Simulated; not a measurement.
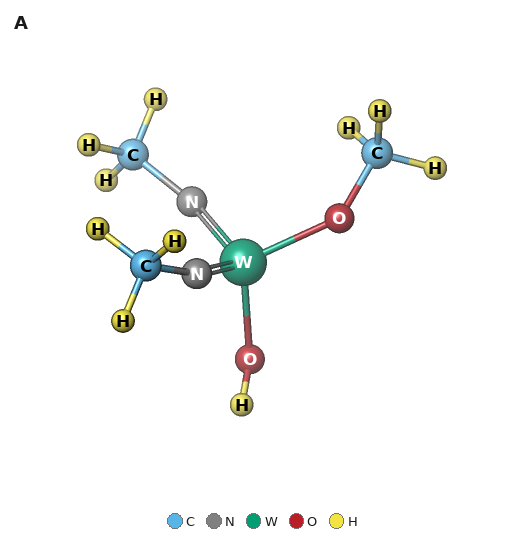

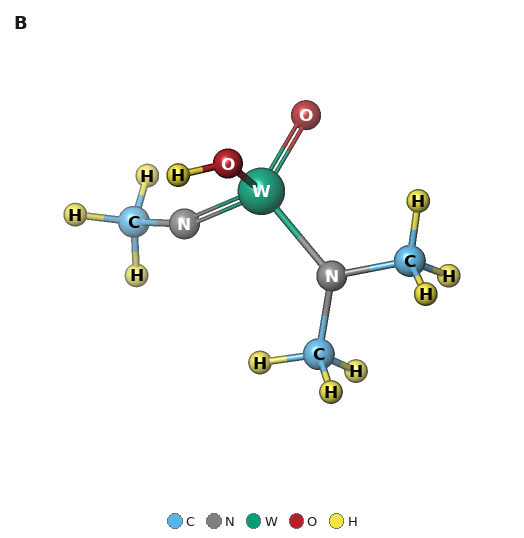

Distant atoms are faded towards the background colour. Charge 0, singlet. The computed structure is the end point of a PBE0-D4/def2-TZVP optimisation. No frequency run is at hand to confirm it as a minimum.

Q: Are A and B the same structure? If not, how do they differ?

A: No. They are constitutional isomers of C3H10N2O2W: A is C[N]=[W]([OH])(=[N]C)[O]C, B is C[N]=[W@@](=[O])([OH])[N](C)C

Cost: of two timed runs behind this (PBE0-D4/def2-TZVP relaxation), the shorter needed 63 s of wall time and the longer 97 s, on one NVIDIA H100 GPU, with 4 threads of AMD EPYC 7R13. Shared hosts and GPUs; development build.
